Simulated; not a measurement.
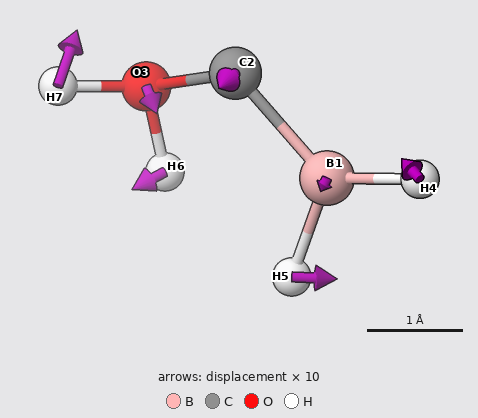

This is a relaxation of CH4BO (multiplicity 2). The starting structure is drawn; purple arrows show the displacements, magnified 10 times. The two geometries are superimposed by the best rigid fit.

The picture is a ball-and-stick view, seen at a tilt.

All numbers below come from an electronic-structure code, UKS PBE0-D4/def2-TZVP.

Input
```yaml
crystal:
  periodic: [false, false, false]
  atoms:
    - {symbol: B, position_ang: [-0.793242, 0.300709, -0.558493]}
    - {symbol: C, position_ang: [0.338389, 0.332168, 0.376050]}
    - {symbol: O, position_ang: [0.730941, -1.104793, 0.859066]}
    - {symbol: H, position_ang: [-1.440743, 1.271106, -0.892661]}
    - {symbol: H, position_ang: [-0.919348, -0.776963, -1.166439]}
    - {symbol: H, position_ang: [0.193940, -1.724165, 0.296019]}
    - {symbol: H, position_ang: [1.679853, -1.248057, 0.652490]}
basis:
  gaussian: {orbitals: def2-TZVP}
magnetization: {spin_polarized: true, initial_magnetization: 1}
hamiltonian: {xc: pbe0, dispersion: d4}
relax: {f_tol: 0.005, max_steps: 200}
```

Run as
```bash
dft run in.yaml --threads 2 --pin off --events-out ev --progress --plain --max-ram 4352MiB
```

Q: Which element moves most?

A: Hydrogen: up to 0.069 Å, against 0.042 Å for carbon.

Q: What did the optimiser do to the structure, and how much energy did it gain?

A: The atom that moves furthest after the best rigid fit is H7 (0.069 Å). Largest moves by element: H 0.069 Å, C 0.042 Å, O 0.034 Å, B 0.017 Å. Among the contacts that change: B1–H5 1.244 → 1.219 Å, B1–H4 1.214 → 1.193 Å, O3–H6 0.994 → 0.976 Å, O3–H7 0.982 → 0.966 Å. Among the angles between lasting bonds that change: C2–O3–H6 105.2° → 108.0°, C2–B1–H5 114.1° → 116.5°, C2–B1–H4 124.7° → 122.5°. After 9 accepted moves (10 points after the start) the energy has fallen by 2.99 kJ/mol. Largest force component: 0.74 eV/Å at the start, 0.0039 eV/Å at the end. The line search rejected the trial step at point 3 of the run, counted from 0. Cost: 31 s on 2 threads of Intel Xeon Platinum 8175M @ 2.50GHz, on a shared host.
